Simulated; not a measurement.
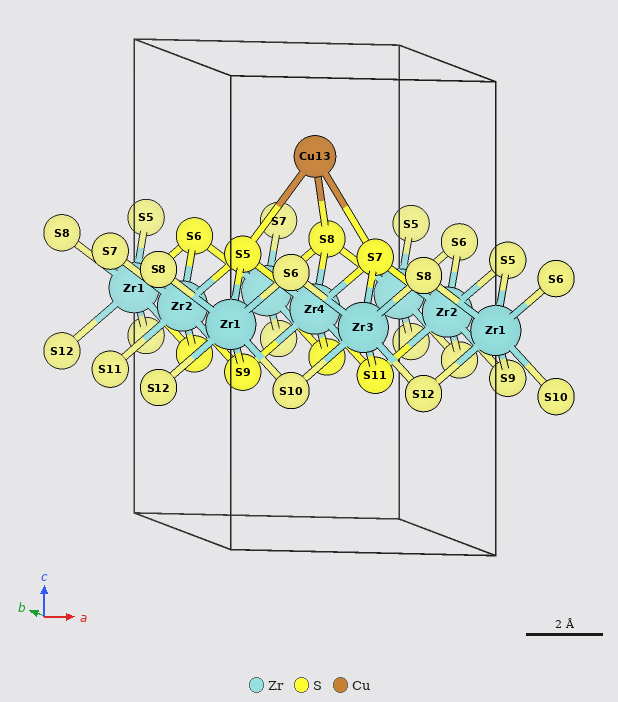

*The structure as given in the input (ball-and-stick view of the cell of the calculation, with the vacuum cut short, seen slightly off an axis; neighbours outside the cell are drawn fainter; atoms are numbered from 1 in the order of the input). An atom can appear more than once, as a periodic image.*

**Single-point calculation, with input and output: Zr$_{4}$CuS$_{8}$ (part 1 of 2)**

The run: single-point calculation of Zr$_{4}$CuS$_{8}$ (slab, 13 atoms in the cell). Method and program: DFT PBE+D3(BJ), scalar-relativistic, plane waves, PAW, PAW set soft_1, spin-polarised.

Figures and captions count atoms from 1; the log counts them from 0 in places.

### Output
```
Engine: dft, x86_64-unknown-linux-gnu
Pseudopotentials: kind: paw
Pseudopotential: Zr, paw, valence charge 12, recommended cutoff 420 eV (normal), [file]
Pseudopotential: S, paw, valence charge 6, recommended cutoff 420 eV (normal), [file]
Pseudopotential: Cu, paw, valence charge 19, recommended cutoff 420 eV (normal), [file]
Functional definition: PBE
  parameter kappa = 0.804
  parameter beta = 0.06672455060314922
  exchange = pbe_x(kappa = kappa, mu = beta*pi^2/3)
  correlation = pbe_c(beta = beta)
Crystal: 13 atoms, lattice volume = 888.675 Å³
Basis set: ecut = 420 eV, 17379 PW (Γ), exchange–correlation on 96×96×288 points (8 copies of the dense FFT grid, shifted against one another)
Bands: 71, of which v1, the nominal top of the filled ones, is band 58 counted from 1 (57 counted from 0)
Symmetry: 6 space group operations
k-points: 7 of 36 (time reversal used)
Non-local potential: Zr, projectors of the file, l = 0: 3, l = 1: 2, l = 2: 2, l = 3: 1
Non-local potential: S, projectors of the file, l = 0: 2, l = 1: 2, l = 2: 1
Non-local potential: Cu, projectors of the file, l = 0: 3, l = 1: 2, l = 2: 3, l = 3: 1
PAW form: soft (Blöchl's): semilocal exchange-correlation on the pseudo side does not see the compensation charge
PAW one-centre angular grid: Zr, 590 points (default); XC on 64 Gauss nodes
PAW one-centre angular grid: S, 110 points (default); XC on 64 Gauss nodes
PAW one-centre angular grid: Cu, 590 points (default); XC on 64 Gauss nodes
Initial density: superposition of atomic densities (neutral atoms: chi_scale 0, normalization atom)
Starting moments: Σ|m| = 1 μB on 1 of 13 sites
Initial wavefunctions: pseudopotential atomic-orbital guess
Functional: x = pbe(κ = 0.804, μ = 0.2195149727645171), c = pbe(β = 0.06672455060314922)
SCF iter   1: F=—  HF=-30608.143632 eV  |F-HF|=—  |Δ(HF+E_count)|=         —  Δρ=1.51e-1 (↑7.31e-2 ↓1.51e-1)  dr2=7.03e2  dr2_m=1.25e1  M=3.389 μB ∫|m|=3.427 μB  β_m=1.00  ethr=3.10e-3  p=0.000 e·Å  D=3.90e-7 V/Å  ΔV_dip=-0.00 eV  dr2_dipole=9.37e1  V_vac-E_F(+/−)=5.48/5.48 eV  ⟨swp⟩=8.1  Hψ=4851  notcnv=0  defer=9
efield: sawtooth ramp at fractional position 0.8138 (placed from the atoms, in the widest stretch of the axis that holds none; the zero of the levels goes with the place), width 0.0400; the density the first Hamiltonian is built on has a dipole p = 0.000 e·Å; the dipole correction subtracts the counter field D = 3.90e-7 V/Å, which shifts the + side's vacuum level by -0.00 eV against the − side's; the planar-averaged density in the ramp window peaks in size at 2.7e-6 e/Å³
preconditioner: auto → LDOS  [metal: Δε(μ)=0.006 eV  Ē_g=7.619 eV  σ=0.050 eV  W_gap=0.07  n_scr=108 (ndim 8)  ℏωp=10.8 eV  f_vac=0.624  D(μ)=44.56/eV (n_scr^D=420)]
spin=Collinear: LDOS preconditioning applied to the charge; magnetization (m = ρ↑ − ρ↓) channel mixes plain (no charge-response kernel on spin).
SCF iter   2: F=—  HF=-30591.946082 eV  |F-HF|=—  |Δ(HF+E_count)|=    1.62e1  Δρ=1.11e-1 (↑5.68e-2 ↓1.11e-1)  dr2=3.17e2  dr2_m=6.15e0  M=5.895 μB ∫|m|=5.924 μB  β_m=1.00  ethr=3.10e-3  p=0.485 e·Å  D=9.87e-2 V/Å  ΔV_dip=-2.02 eV  dr2_dipole=2.77e1  V_vac-E_F(+/−)=4.13/6.15 eV  ⟨swp⟩=4.2  Hψ=2212  notcnv=0  defer=82  κ⁻¹=1.0e0(r=1)
SCF iter   3: F=—  HF=-30585.514364 eV  |F-HF|=—  |Δ(HF+E_count)|=    6.43e0  Δρ=1.01e-1 (↑6.14e-2 ↓1.01e-1)  dr2=2.65e1  dr2_m=5.27e1  M=1.000 μB ∫|m|=1.016 μB  β_m=0.30  ethr=3.10e-3  p=0.599 e·Å  D=1.22e-1 V/Å  ΔV_dip=-2.49 eV  dr2_dipole=5.06e0  V_vac-E_F(+/−)=4.09/6.58 eV  ⟨swp⟩=5.2  Hψ=2660  notcnv=0  defer=96  κ⁻¹=1.7e-2(r=2)
SCF iter   4: F=—  HF=-30589.396217 eV  |F-HF|=—  |Δ(HF+E_count)|=    3.88e0  Δρ=7.08e-2 (↑4.22e-2 ↓7.08e-2)  dr2=9.07e0  dr2_m=2.57e1  M=1.000 μB ∫|m|=1.017 μB  β_m=0.30  ethr=3.10e-3  p=0.414 e·Å  D=8.43e-2 V/Å  ΔV_dip=-1.72 eV  dr2_dipole=7.24e-1  V_vac-E_F(+/−)=4.48/6.20 eV  ⟨swp⟩=3.1  Hψ=2073  notcnv=0  defer=126  κ⁻¹=9.3e-3(r=3)
SCF iter   5: F=—  HF=-30592.094510 eV  |F-HF|=—  |Δ(HF+E_count)|=    2.70e0  Δρ=5.14e-2 (↑2.83e-2 ↓5.14e-2)  dr2=6.29e0  dr2_m=1.28e1  M=1.000 μB ∫|m|=1.022 μB  β_m=0.30  ethr=3.10e-3  p=0.448 e·Å  D=9.13e-2 V/Å  ΔV_dip=-1.87 eV  dr2_dipole=7.73e-1  V_vac-E_F(+/−)=4.51/6.38 eV  ⟨swp⟩=2.0  Hψ=1643  notcnv=0  defer=126  κ⁻¹=5.5e-4(r=4)
SCF iter   6: F=—  HF=-30593.452576 eV  |F-HF|=—  |Δ(HF+E_count)|=    1.36e0  Δρ=3.70e-2 (↑1.90e-2 ↓3.70e-2)  dr2=4.40e0  dr2_m=6.32e0  M=1.000 μB ∫|m|=1.019 μB  β_m=0.50  ethr=3.10e-3  p=0.404 e·Å  D=8.23e-2 V/Å  ΔV_dip=-1.68 eV  dr2_dipole=5.52e-1  V_vac-E_F(+/−)=4.61/6.29 eV  ⟨swp⟩=1.9  Hψ=1456  notcnv=0  defer=126
Mixer restart at iter 6: flushing history
spin-set hold released at iteration 6 (site moments contracting): the magnetisation degrees of freedom join the quasi-Newton model from the next iteration; the mixer history was flushed
SCF iter   7: F=—  HF=-30593.859481 eV  |F-HF|=—  |Δ(HF+E_count)|=   4.07e-1  Δρ=1.43e-2 (↑1.43e-2 ↓1.42e-2)  dr2=1.05e0  dr2_m=1.60e0  M=1.000 μB ∫|m|=1.023 μB  β_m=0.43  ethr=3.10e-3  p=0.353 e·Å  D=7.19e-2 V/Å  ΔV_dip=-1.47 eV  dr2_dipole=2.49e-1  V_vac-E_F(+/−)=4.59/6.06 eV  ⟨swp⟩=2.0  Hψ=1977  notcnv=0  defer=126
density mixer auto → msr1: a metal under ldos (density of states about μ 0.90 of a free-electron gas's, 108 screened modes)
SCF iter   8: F=—  HF=-30594.152938 eV  |F-HF|=—  |Δ(HF+E_count)|=   2.93e-1  Δρ=6.04e-3 (↑6.04e-3 ↓4.42e-3)  dr2=2.54e0  dr2_m=1.83e-1  M=0.271 μB ∫|m|=0.294 μB  β_m=0.39  ethr=9.09e-4  p=0.211 e·Å  D=4.29e-2 V/Å  ΔV_dip=-0.88 eV  dr2_dipole=8.41e-1  V_vac-E_F(+/−)=4.94/5.81 eV  ⟨swp⟩=4.4  Hψ=2100  notcnv=0  defer=104
SCF iter   9: F=—  HF=-30594.111114 eV  |F-HF|=—  |Δ(HF+E_count)|=   4.18e-2  Δρ=6.18e-3 (↑6.18e-3 ↓1.82e-3)  dr2=2.69e0  dr2_m=5.52e-2  M=0.398 μB ∫|m|=0.416 μB  β_m=0.60  ethr=9.09e-4  p=0.269 e·Å  D=5.48e-2 V/Å  ΔV_dip=-1.12 eV  dr2_dipole=7.71e-1  V_vac-E_F(+/−)=4.69/5.81 eV  ⟨swp⟩=3.4  Hψ=1226  notcnv=0  defer=89
SCF iter  10: F=—  HF=-30594.136844 eV  |F-HF|=—  |Δ(HF+E_count)|=   2.57e-2  Δρ=4.70e-3 (↑4.70e-3 ↓1.33e-3)  dr2=1.88e0  dr2_m=5.74e-2  M=0.366 μB ∫|m|=0.387 μB  β_m=0.69  ethr=9.09e-4  p=0.278 e·Å  D=5.67e-2 V/Å  ΔV_dip=-1.16 eV  dr2_dipole=5.95e-1  V_vac-E_F(+/−)=4.65/5.81 eV  ⟨swp⟩=2.6  Hψ=1152  notcnv=0  defer=59
SCF iter  11: F=—  HF=-30594.251312 eV  |F-HF|=—  |Δ(HF+E_count)|=   1.14e-1  Δρ=7.78e-3 (↑6.10e-3 ↓7.78e-3)  dr2=3.74e0  dr2_m=1.41e-2  M=0.621 μB ∫|m|=0.694 μB  β_m=0.65  ethr=9.09e-4  p=0.344 e·Å  D=7.00e-2 V/Å  ΔV_dip=-1.43 eV  dr2_dipole=7.63e-1  V_vac-E_F(+/−)=4.36/5.79 eV  ⟨swp⟩=2.6  Hψ=1118  notcnv=0  defer=59
SCF iter  12: F=—  HF=-30594.489833 eV  |F-HF|=—  |Δ(HF+E_count)|=   2.39e-1  Δρ=3.44e-2 (↑3.44e-2 ↓1.37e-2)  dr2=3.37e1  dr2_m=8.82e-1  M=0.079 μB ∫|m|=1.612 μB  β_m=0.43  ethr=9.09e-4  p=0.309 e·Å  D=6.29e-2 V/Å  ΔV_dip=-1.29 eV  dr2_dipole=5.10e0  V_vac-E_F(+/−)=4.45/5.74 eV  ⟨swp⟩=1.8  Hψ=1164  notcnv=0  defer=59  recentre
SCF iter  13: F=—  HF=-30594.159195 eV  |F-HF|=—  |Δ(HF+E_count)|=   3.31e-1  Δρ=5.11e-3 (↑5.11e-3 ↓3.24e-3)  dr2=1.54e0  dr2_m=1.01e-2  M=0.740 μB ∫|m|=0.756 μB  β_m=0.72  ethr=9.09e-4  p=0.364 e·Å  D=7.40e-2 V/Å  ΔV_dip=-1.51 eV  dr2_dipole=3.42e-1  V_vac-E_F(+/−)=4.30/5.81 eV  ⟨swp⟩=2.4  Hψ=1121  notcnv=0  defer=58
SCF iter  14: F=—  HF=-30594.185948 eV  |F-HF|=—  |Δ(HF+E_count)|=   2.68e-2  Δρ=6.27e-3 (↑6.27e-3 ↓4.24e-3)  dr2=1.59e0  dr2_m=8.82e-3  M=0.999 μB ∫|m|=1.059 μB  β_m=0.55  ethr=9.09e-4  p=0.428 e·Å  D=8.72e-2 V/Å  ΔV_dip=-1.78 eV  dr2_dipole=2.50e-1  V_vac-E_F(+/−)=4.06/5.84 eV  ⟨swp⟩=3.1  Hψ=1306  notcnv=0  defer=52
SCF iter  15: F=—  HF=-30594.131246 eV  |F-HF|=—  |Δ(HF+E_count)|=   5.47e-2  Δρ=6.29e-3 (↑6.29e-3 ↓1.25e-3)  dr2=5.22e-1  dr2_m=5.43e-2  M=1.000 μB ∫|m|=1.091 μB  β_m=0.68  ethr=9.09e-4  p=0.465 e·Å  D=9.46e-2 V/Å  ΔV_dip=-1.94 eV  dr2_dipole=3.90e-2  V_vac-E_F(+/−)=3.94/5.88 eV  ⟨swp⟩=1.6  Hψ=972  notcnv=0  defer=52
SCF iter  16: F=—  HF=-30594.120283 eV  |F-HF|=—  |Δ(HF+E_count)|=   1.10e-2  Δρ=5.96e-3 (↑5.96e-3 ↓4.35e-4)  dr2=3.80e-1  dr2_m=6.25e-2  M=0.996 μB ∫|m|=1.049 μB  β_m=0.69  ethr=4.54e-4  p=0.437 e·Å  D=8.91e-2 V/Å  ΔV_dip=-1.82 eV  dr2_dipole=2.90e-2  V_vac-E_F(+/−)=4.04/5.86 eV  ⟨swp⟩=1.6  Hψ=1155  notcnv=0  defer=54
SCF iter  17: F=—  HF=-30594.120356 eV  |F-HF|=—  |Δ(HF+E_count)|=   7.33e-5  Δρ=5.66e-3 (↑5.66e-3 ↓4.44e-4)  dr2=4.11e-1  dr2_m=5.57e-2  M=0.998 μB ∫|m|=1.053 μB  β_m=0.41  ethr=3.31e-4  p=0.436 e·Å  D=8.87e-2 V/Å  ΔV_dip=-1.81 eV  dr2_dipole=4.30e-2  V_vac-E_F(+/−)=4.05/5.86 eV  ⟨swp⟩=1.0  Hψ=921  notcnv=0  defer=54
SCF iter  18: F=—  HF=-30594.117868 eV  |F-HF|=—  |Δ(HF+E_count)|=   2.49e-3  Δρ=5.38e-3 (↑5.38e-3 ↓6.32e-4)  dr2=3.16e-1  dr2_m=4.76e-2  M=1.000 μB ∫|m|=1.075 μB  β_m=0.42  ethr=3.31e-4  p=0.453 e·Å  D=9.22e-2 V/Å  ΔV_dip=-1.89 eV  dr2_dipole=1.91e-2  V_vac-E_F(+/−)=3.99/5.88 eV  ⟨swp⟩=1.9  Hψ=942  notcnv=0  defer=54
SCF iter  19: F=—  HF=-30594.113835 eV  |F-HF|=—  |Δ(HF+E_count)|=   4.03e-3  Δρ=4.63e-3 (↑4.63e-3 ↓5.04e-4)  dr2=2.57e-1  dr2_m=3.48e-2  M=0.998 μB ∫|m|=1.051 μB  β_m=0.06  ethr=2.75e-4  p=0.434 e·Å  D=8.83e-2 V/Å  ΔV_dip=-1.81 eV  dr2_dipole=2.07e-2  V_vac-E_F(+/−)=4.06/5.87 eV  ⟨swp⟩=1.6  Hψ=931  notcnv=0  defer=56
SCF iter  20: F=—  HF=-30594.100539 eV  |F-HF|=—  |Δ(HF+E_count)|=   1.33e-2  Δρ=3.46e-3 (↑3.46e-3 ↓6.46e-4)  dr2=7.15e-2  dr2_m=3.34e-2  M=1.000 μB ∫|m|=1.061 μB  β_m=0.10  ethr=2.23e-4  p=0.435 e·Å  D=8.86e-2 V/Å  ΔV_dip=-1.81 eV  dr2_dipole=1.11e-2  V_vac-E_F(+/−)=4.09/5.90 eV  ⟨swp⟩=1.6  Hψ=965  notcnv=0  defer=57
SCF iter  21: F=—  HF=-30594.093929 eV  |F-HF|=—  |Δ(HF+E_count)|=   6.61e-3  Δρ=2.18e-3 (↑2.18e-3 ↓1.03e-3)  dr2=1.19e-2  dr2_m=2.07e-2  M=0.999 μB ∫|m|=1.055 μB  β_m=0.39  ethr=6.22e-5  p=0.422 e·Å  D=8.59e-2 V/Å  ΔV_dip=-1.76 eV  dr2_dipole=1.09e-3  V_vac-E_F(+/−)=4.14/5.89 eV  ⟨swp⟩=2.0  Hψ=1272  notcnv=0  defer=61
SCF iter  22: F=—  HF=-30594.092787 eV  |F-HF|=—  |Δ(HF+E_count)|=   1.14e-3  Δρ=4.48e-4 (↑4.48e-4 ↓2.73e-4)  dr2=1.06e-2  dr2_m=8.05e-4  M=0.991 μB ∫|m|=1.036 μB  β_m=0.71  ethr=1.03e-5  p=0.382 e·Å  D=7.78e-2 V/Å  ΔV_dip=-1.59 eV  dr2_dipole=2.58e-3  V_vac-E_F(+/−)=4.29/5.88 eV  ⟨swp⟩=2.6  Hψ=1644  notcnv=0  defer=61
SCF iter  23: F=—  HF=-30594.094191 eV  |F-HF|=—  |Δ(HF+E_count)|=   1.40e-3  Δρ=1.74e-4 (↑1.74e-4 ↓1.06e-4)  dr2=1.36e-3  dr2_m=1.15e-4  M=0.998 μB ∫|m|=1.059 μB  β_m=0.86  ethr=9.18e-6  p=0.384 e·Å  D=7.83e-2 V/Å  ΔV_dip=-1.60 eV  dr2_dipole=2.81e-4  V_vac-E_F(+/−)=4.28/5.88 eV  ⟨swp⟩=2.0  Hψ=1171  notcnv=0  defer=61
SCF iter  24: F=—  HF=-30594.094727 eV  |F-HF|=—  |Δ(HF+E_count)|=   5.35e-4  Δρ=5.30e-5 (↑5.30e-5 ↓3.09e-5)  dr2=1.58e-4  dr2_m=8.64e-6  M=0.999 μB ∫|m|=1.076 μB  β_m=0.93  ethr=1.18e-6  p=0.385 e·Å  D=7.85e-2 V/Å  ΔV_dip=-1.60 eV  dr2_dipole=2.80e-5  V_vac-E_F(+/−)=4.28/5.89 eV  ⟨swp⟩=2.0  Hψ=1355  notcnv=0  defer=61
SCF iter  25: F=—  HF=-30594.094758 eV  |F-HF|=—  |Δ(HF+E_count)|=   3.16e-5  Δρ=3.20e-5 (↑3.20e-5 ↓1.58e-5)  dr2=9.36e-5  dr2_m=2.07e-6  M=0.999 μB ∫|m|=1.080 μB  β_m=0.92  ethr=1.38e-7  p=0.385 e·Å  D=7.85e-2 V/Å  ΔV_dip=-1.61 eV  dr2_dipole=2.82e-5  V_vac-E_F(+/−)=4.28/5.89 eV  ⟨swp⟩=2.4  Hψ=1463  notcnv=0  defer=61
SCF iter  26: F=—  HF=-30594.095135 eV  |F-HF|=—  |Δ(HF+E_count)|=   3.77e-4  Δρ=1.82e-5 (↑1.82e-5 ↓7.40e-6)  dr2=3.20e-5  dr2_m=6.72e-7  M=0.999 μB ∫|m|=1.080 μB  β_m=0.88  ethr=8.14e-8  p=0.385 e·Å  D=7.84e-2 V/Å  ΔV_dip=-1.60 eV  dr2_dipole=8.55e-6  V_vac-E_F(+/−)=4.28/5.89 eV  ⟨swp⟩=2.3  Hψ=1181  notcnv=0  defer=67
SCF iter  27: F=—  HF=-30594.095136 eV  |F-HF|=—  |Δ(HF+E_count)|=   1.03e-6  Δρ=3.76e-6 (↑3.76e-6 ↓2.75e-6)  dr2=4.42e-7  dr2_m=2.00e-8  M=0.999 μB ∫|m|=1.079 μB  β_m=0.87  ethr=2.79e-8  p=0.385 e·Å  D=7.83e-2 V/Å  ΔV_dip=-1.60 eV  dr2_dipole=3.20e-10  V_vac-E_F(+/−)=4.28/5.89 eV  ⟨swp⟩=1.6  Hψ=1032  notcnv=0  defer=67
SCF iter  28: F=—  HF=-30594.095137 eV  |F-HF|=—  |Δ(HF+E_count)|=   4.49e-7  Δρ=2.87e-6 (↑2.87e-6 ↓1.39e-6)  dr2=7.77e-7  dr2_m=1.29e-8  M=0.999 μB ∫|m|=1.079 μB  β_m=0.87  ethr=3.85e-10  p=0.385 e·Å  D=7.83e-2 V/Å  ΔV_dip=-1.60 eV  dr2_dipole=2.38e-7  V_vac-E_F(+/−)=4.28/5.89 eV  ⟨swp⟩=3.2  Hψ=2039  notcnv=0  defer=67
SCF iter  29: F=—  HF=-30594.095137 eV  |F-HF|=—  |Δ(HF+E_count)|=   6.67e-8  Δρ=2.14e-6 (↑2.14e-6 ↓1.64e-6)  dr2=1.71e-7  dr2_m=2.63e-9  M=0.999 μB ∫|m|=1.079 μB  β_m=0.70  ethr=3.85e-10  p=0.385 e·Å  D=7.83e-2 V/Å  ΔV_dip=-1.60 eV  dr2_dipole=3.03e-8  V_vac-E_F(+/−)=4.28/5.89 eV  ⟨swp⟩=2.0  Hψ=1010  notcnv=0  defer=67
SCF iter  30: F=—  HF=-30594.095137 eV  |F-HF|=—  |Δ(HF+E_count)|=   4.43e-9  Δρ=1.56e-6 (↑1.33e-6 ↓1.56e-6)  dr2=5.86e-8  dr2_m=5.97e-10  M=0.999 μB ∫|m|=1.079 μB  β_m=0.54  ethr=8.70e-11  p=0.385 e·Å  D=7.83e-2 V/Å  ΔV_dip=-1.60 eV  dr2_dipole=2.91e-9  V_vac-E_F(+/−)=4.28/5.89 eV  ⟨swp⟩=26.0  Hψ=8443  notcnv=0
SCF iter  31: F=—  HF=-30594.095137 eV  |F-HF|=—  |Δ(HF+E_count)|=   1.33e-8  Δρ=3.85e-7 (↑3.85e-7 ↓2.96e-7)  dr2=5.19e-9  dr2_m=7.70e-10  M=0.999 μB ∫|m|=1.079 μB  β_m=0.77  ethr=5.09e-11  p=0.385 e·Å  D=7.83e-2 V/Å  ΔV_dip=-1.60 eV  dr2_dipole=1.58e-9  V_vac-E_F(+/−)=4.28/5.89 eV  ⟨swp⟩=9.5  Hψ=6154  notcnv=0
SCF iter  32: F=-30594.095137 eV  HF=-30594.095137 eV  |F-HF|=4.18e-10  |Δ(HF+E_count)|=   5.38e-9  Δρ=1.30e-7 (↑1.30e-7 ↓7.74e-8)  dr2=3.81e-10  dr2_m=5.92e-11  M=0.999 μB ∫|m|=1.079 μB  ethr=4.51e-12  p=0.385 e·Å  D=7.83e-2 V/Å  ΔV_dip=-1.60 eV  dr2_dipole=9.00e-11  V_vac-E_F(+/−)=4.28/5.89 eV  ⟨swp⟩=8.6  Hψ=5932  notcnv=0
SCF 1 converged in 32 iterations: F = -30594.095137 eV  dr2 = 3.81e-10
  greatest PAW one-centre occupation: 1.000 electrons in one spin orbital (limit 2), on the Cu atom at site 12 (counted from 0), in its partial waves of l = 0
```

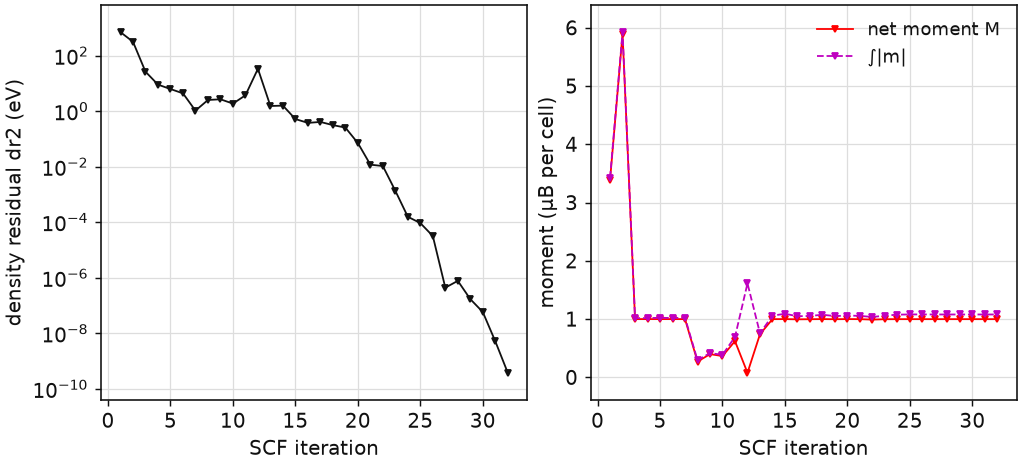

*Convergence of the self-consistent field: density residual dr2 and magnetic moment against the SCF iteration.*

The residual falls unevenly and jumps up by a factor of two or more 2 times on the way down. The net moment goes from 3.4 to 1.0 μB per cell, with excursions between 0.1 and 5.9 on the way.

Time and hardware: the PBE+D3(BJ) single point behind this (13 atoms in its input) took 33 s (wall time) on 2 threads of AMD EPYC 9R45 (Zen 5), with a peak memory of 1.6 GiB. The command was `dft run input.yaml --threads 2 --pin off --max-ram 6144MiB --backend cpu --events-out ev --progress --plain --runs-dir out`. The host was shared with other jobs. The program was a development build.
